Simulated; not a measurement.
# Relaxation around O on the As site in BAs

O on the As site in BAs, a crystal with space group F4̄3m: charge state +1, in a supercell of 54 atoms. The atoms were relaxed with r²SCAN.

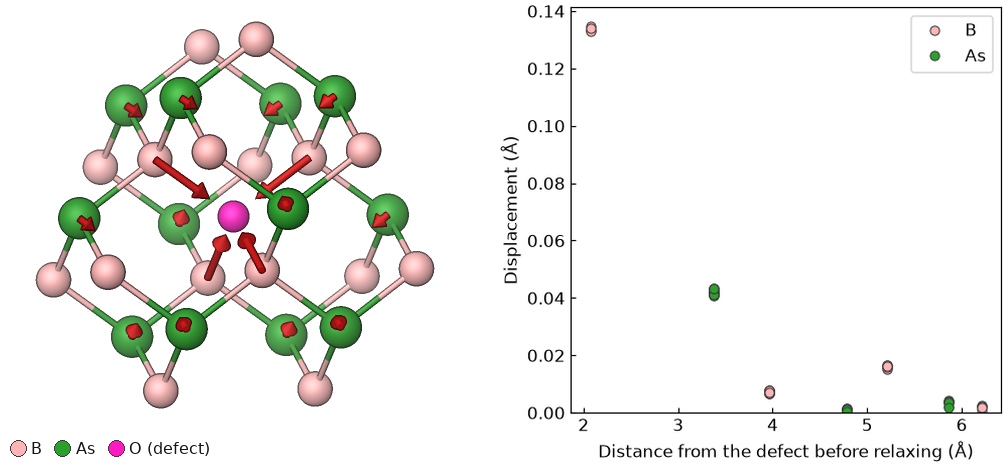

Left: the surroundings of the defect before relaxing, with arrows 11 times as long as the displacements. Right: how far each other atom moves.

The nearest neighbours of the O atom are four B. Their distance from it shrinks from 2.07 to 1.94 Å on average. The largest displacement of another atom is 0.13 Å; beyond 5.1 Å, half the shortest distance between a defect and its periodic image, no atom moves by more than 0.02 Å.

Run time: 2.2 min on 8 threads of Intel Xeon Platinum 8259CL at 2.50GHz (Skylake/Cascade Lake), shared host (relaxation of atoms, r2SCAN, B27As26O, 54 atoms, charge +1, k-mesh 2×2×2, cutoff 500 eV).
